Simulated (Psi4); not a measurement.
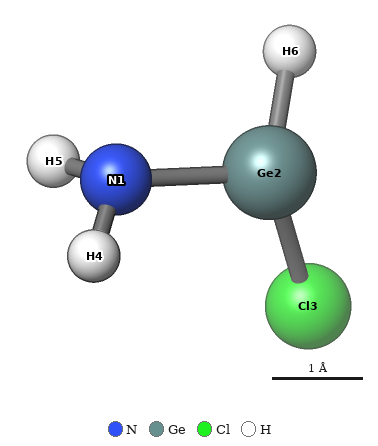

The structure as given in the input (ball-and-stick view, seen at a tilt; atoms are numbered from 1 in the order of the input). Sticks mark near contacts.

**GeNH3Cl: single-point calculation**

GeNH3Cl, multiplicity 2, computed with BP86/def2-SVP, UKS (Psi4 1.11).

Input file (job.dat):
```
memory 1600 MB

molecule {
  0 2
  N
  Ge 1 1.817825
  Cl 2 2.17566 1 112.79902
  H 1 1.01041 2 114.97642 3 63.95289
  H 1 1.010337 4 109.06445 2 130.83004
  H 2 1.529784 1 108.67715 5 53.0713
  symmetry c1
}

set reference uks

result, w = energy("bp86/def2-SVP", return_wfn=True)
```

Launched with:
```bash
psi4 -n 1 job.dat job.out
```

Output:
```
Psi4 1.11 release

   => Loading Basis Set <=

    Name: DEF2-SVP
    Role: ORBITAL
    Keyword: BASIS

         ---------------------------------------------------------
                                   SCF
                              UKS Reference
                        1 Threads,   1525 MiB Core
         ---------------------------------------------------------

  ==> Geometry <==

    Molecular point group: c1
    Full point group: C1

    Geometry (in Angstrom), charge = 0, multiplicity = 2:

       Center              X                  Y                   Z               Mass
    ------------   -----------------  -----------------  -----------------  -----------------
         N           -0.010332173758     0.558170013448    -1.817790632663    14.003074004430
         GE          -0.010332173758     0.558170013448     0.000034367337    73.921177761000
         CL          -0.010332173758    -1.447505191254     0.843102222758    34.968852682000
         H           -0.833223508473     0.155981202898    -2.244431441798     1.007825032230
         H            0.812557704444     0.156131655444    -2.244403174222     1.007825032230
         H            1.280560000109     1.216838050629     0.489925068314     1.007825032230

  Running in c1 symmetry.

  Rotational constants: A =      0.45596  B =      0.11037  C =      0.09171 [cm^-1]
  Rotational constants: A =  13669.25516  B =   3308.76301  C =   2749.54563 [MHz]
  Nuclear repulsion =  258.848731440170013

  Charge       = 0
  Multiplicity = 2
  Electrons    = 59
  Nalpha       = 30
  Nbeta        = 29

  ==> Algorithm <==

  SCF Algorithm Type is DF.
  DIIS enabled.
  MOM disabled.
  Fractional occupation disabled.
  Guess Type is SAD.
  Energy threshold   = 1.00e-06
  Density threshold  = 1.00e-06
  Integral threshold = 1.00e-12

  ==> Primary Basis <==

  Basis Set: DEF2-SVP
    Blend: DEF2-SVP
    Number of shells: 35
    Number of basis functions: 79
    Number of Cartesian functions: 84
    Spherical Harmonics?: true
    Max angular momentum: 2

  ==> DFT Potential <==

   => LibXC <=

    Version 7.1.2

   => Composite Functional: BP86 <=

    BP86 GGA Exchange-Correlation Functional

    Deriv               =              1
    GGA                 =           TRUE
    Meta                =          FALSE

    Exchange Hybrid     =          FALSE
    MP2 Hybrid          =          FALSE

   => Exchange Functionals <=

    1.0000     XC_GGA_X_B88

   => Correlation Functionals <=

    1.0000     XC_GGA_C_P86

   => LibXC Density Thresholds  <==

    XC_GGA_C_P86:  1.00E-15
    XC_GGA_X_B88:  1.00E-15

   => Molecular Quadrature <=

    Radial Scheme          =       TREUTLER
    Pruning Scheme         =           NONE
    Nuclear Scheme         =       TREUTLER

    Blocking Scheme        =         OCTREE
    BS radius alpha        =              1
    Pruning alpha          =              1
    Radial Points          =             75
    Spherical Points       =            302
    Total Points           =         129299
    Total Blocks           =           1012
    Max Points             =            256
    Max Functions          =             77
    Weights Tolerance      =       1.00E-15

   => Loading Basis Set <=

    Name: (DEF2-SVP AUX)
    Role: JKFIT
    Keyword: DF_BASIS_SCF

  ==> Integral Setup <==

  DFHelper Memory: AOs need 0.028 GiB; user supplied 0.892 GiB.
  SCF_SUBTYPE=INCORE selected. In-core MEM_DF algorithm will be used.
  Using in-core AOs.

  ==> MemDFJK: Density-Fitted J/K Matrices <==

    J tasked:                   Yes
    K tasked:                    No
    wK tasked:                   No
    Memory [MiB]:               913
    Algorithm:                 Core
    Schwarz Cutoff:           1E-12
    Mask sparsity (%):       1.7625
    Fitting Condition:        1E-10

   => Auxiliary Basis Set <=

  Basis Set: (DEF2-SVP AUX)
    Blend: DEF2-UNIVERSAL-JKFIT
    Number of shells: 141
    Number of basis functions: 525
    Number of Cartesian functions: 679
    Spherical Harmonics?: true
    Max angular momentum: 5

  Cached 100.0% of DFT collocation blocks in 0.225 [GiB].

  Minimum eigenvalue in the overlap matrix is 1.7828697001E-02.
  Reciprocal condition number of the overlap matrix is 3.8512654137E-03.
    Using symmetric orthogonalization.

  ==> Pre-Iterations <==

  SCF Guess: Superposition of Atomic Densities via on-the-fly atomic UHF (no occupation information).

   -------------------------
    Irrep   Nso     Nmo
   -------------------------
     A         79      79
   -------------------------
    Total      79      79
   -------------------------

  ==> Iterations <==

                           Total Energy        Delta E     RMS |[F,P]|

   @DF-UKS iter SAD: -2590.39334779613819   -2.59039e+03   0.00000e+00
   @DF-UKS iter   1: -2591.80935780526443   -1.41601e+00   3.27970e-02 DIIS/ADIIS
   @DF-UKS iter   2: -2581.35202168169735    1.04573e+01   1.01459e-01 ADIIS
   @DF-UKS iter   3: -2592.94320440403817   -1.15912e+01   2.06879e-02 DIIS/ADIIS
   @DF-UKS iter   4: -2593.56167835588076   -6.18474e-01   4.85218e-03 DIIS/ADIIS
   @DF-UKS iter   5: -2593.60520182880737   -4.35235e-02   2.90396e-03 DIIS/ADIIS
   @DF-UKS iter   6: -2593.63184190559832   -2.66401e-02   6.47154e-04 DIIS/ADIIS
   @DF-UKS iter   7: -2593.63315859154318   -1.31669e-03   1.91647e-04 DIIS/ADIIS
   @DF-UKS iter   8: -2593.63331594161218   -1.57350e-04   4.92475e-05 DIIS
   @DF-UKS iter   9: -2593.63332525137503   -9.30976e-06   1.01359e-05 DIIS
   @DF-UKS iter  10: -2593.63332571303590   -4.61661e-07   1.77749e-06 DIIS
   @DF-UKS iter  11: -2593.63332572556192   -1.25260e-08   4.90716e-07 DIIS
  Energy and wave function converged.

  ==> Post-Iterations <==

   Electrons on quadrature grid:
      Nalpha   =   30.0000032570 ; deviation = 3.257e-06
      Nbeta    =   29.0000012198 ; deviation = 1.220e-06
      Ntotal   =   59.0000044768 ; deviation = 4.477e-06

   @Spin Contamination Metric:   1.172833456E-03
   @S^2 Expected:                7.500000000E-01
   @S^2 Observed:                7.511728335E-01
   @S   Expected:                5.000000000E-01
   @S   Observed:                5.000000000E-01

    Orbital Energies [Eh]
    ---------------------

    Alpha Occupied:

       1A   -397.167161     2A   -100.681897     3A    -49.195297
       4A    -43.822424     5A    -43.821384     6A    -43.820566
       7A    -14.013539     8A     -9.166291     9A     -6.994602
      10A     -6.987844    11A     -6.986616    12A     -5.998597
      13A     -4.219276    14A     -4.216496    15A     -4.214063
      16A     -1.126560    17A     -1.125142    18A     -1.123386
      19A     -1.122260    20A     -1.120641    21A     -0.777151
      22A     -0.729651    23A     -0.497850    24A     -0.450506
      25A     -0.365508    26A     -0.337793    27A     -0.289964
      28A     -0.272006    29A     -0.234959    30A     -0.193498

    Alpha Virtual:

      31A     -0.009928    32A      0.003180    33A      0.039460
      34A      0.079327    35A      0.098357    36A      0.147162
      37A      0.253529    38A      0.288222    39A      0.304644
      40A      0.314186    41A      0.339032    42A      0.398190
      43A      0.443694    44A      0.510704    45A      0.560069
      46A      0.592920    47A      0.613924    48A      0.681728
      49A      0.723471    50A      0.731069    51A      0.749485
      52A      0.757055    53A      0.808651    54A      0.834515
      55A      0.862067    56A      0.875891    57A      0.879010
      58A      0.919564    59A      0.985455    60A      1.228194
      61A      1.245950    62A      1.446387    63A      1.508833
      64A      1.543729    65A      1.658926    66A      1.732468
      67A      1.803634    68A      2.022387    69A      2.030242
      70A      2.247584    71A      2.336937    72A      2.346701
      73A      2.392317    74A      2.493811    75A      2.511406
      76A      2.630843    77A      2.666071    78A      2.991110
      79A      3.216298

    Beta Occupied:

       1A   -397.166081     2A   -100.680993     3A    -49.194929
       4A    -43.821540     5A    -43.820556     6A    -43.820136
       7A    -14.012444     8A     -9.165429     9A     -6.993050
      10A     -6.986409    11A     -6.986053    12A     -5.997274
      13A     -4.217587    14A     -4.214329    15A     -4.213198
      16A     -1.124047    17A     -1.122360    18A     -1.120392
      19A     -1.118847    20A     -1.117696    21A     -0.774324
      22A     -0.724831    23A     -0.485827    24A     -0.447308
      25A     -0.359238    26A     -0.329107    27A     -0.281596
      28A     -0.268786    29A     -0.233589

    Beta Virtual:

      30A     -0.147857    31A      0.000734    32A      0.013413
      33A      0.057643    34A      0.088768    35A      0.100430
      36A      0.159413    37A      0.261685    38A      0.309145
      39A      0.325081    40A      0.326670    41A      0.357517
      42A      0.424062    43A      0.461938    44A      0.516868
      45A      0.570121    46A      0.599938    47A      0.620068
      48A      0.690374    49A      0.725508    50A      0.737160
      51A      0.753962    52A      0.764534    53A      0.814319
      54A      0.842133    55A      0.870153    56A      0.878493
      57A      0.888849    58A      0.925033    59A      0.990937
      60A      1.234355    61A      1.250934    62A      1.452055
      63A      1.524719    64A      1.553975    65A      1.664417
      66A      1.735829    67A      1.818802    68A      2.027066
      69A      2.032679    70A      2.260956    71A      2.347669
      72A      2.361074    73A      2.407986    74A      2.496530
      75A      2.521453    76A      2.634373    77A      2.672375
      78A      2.993991    79A      3.219428

    Final Occupation by Irrep:
              A
    DOCC [    29 ]
    SOCC [     1 ]
    NA   [    30 ]
    NB   [    29 ]

  @DF-UKS Final Energy: -2593.63332572556192

   => Energetics <=

    Nuclear Repulsion Energy =            258.8487314401700132
    One-Electron Energy =               -4121.6760108171374668
    Two-Electron Energy =                1384.8451480793996780
    DFT Exchange-Correlation Energy =    -115.6511944279943407
    Empirical Dispersion Energy =           0.0000000000000000
    VV10 Nonlocal Energy =                  0.0000000000000000
    Total Energy =                      -2593.6333257255619174

  UHF NO Occupations:
  HONO-2 :   28  A 1.9998836
  HONO-1 :   29  A 1.9996770
  HONO-0 :   30  A 1.0000000
  LUNO+0 :   31  A 0.0003230
  LUNO+1 :   32  A 0.0001164
  LUNO+2 :   33  A 0.0000773
  LUNO+3 :   34  A 0.0000273

Computation Completed

Properties will be evaluated at   0.000000,   0.000000,   0.000000 [a0]

Properties computed using the SCF density matrix

 Multipole Moments:

 ------------------------------------------------------------------------------------
     Multipole            Electronic (a.u.)      Nuclear  (a.u.)        Total (a.u.)
 ------------------------------------------------------------------------------------

 L = 1.  Multiply by 2.5417464519 to convert [e a0] to [Debye]
 Dipole X            :         -1.2348561            1.2874562            0.0526001
 Dipole Y            :          2.6577857           -2.4755541            0.1822316
 Dipole Z            :          3.8919658           -4.5157017           -0.6237359
 Magnitude           :                                                    0.6519368

 ------------------------------------------------------------------------------------

	total time  =          6 seconds =       0.10 minutes

    Psi4 run time: 0:00:06.31
```

Results in brief:

```json
{"quantity": "outcome", "value": "converged"}
{"quantity": "total energy", "value": "−2593.633326 hartree"}
{"quantity": "basis functions", "value": "79"}
{"quantity": "⟨S²⟩", "value": "0.751"}
{"quantity": "dipole moment", "value": "1.66 D"}
{"quantity": "hardware", "value": "1 thread of Intel Xeon @ 2.50GHz (Skylake/Cascade Lake), 12 GiB of memory available, shared host"}
{"quantity": "wall time", "value": "7.8 s"}
{"quantity": "peak memory", "value": "0.48 GiB"}
```
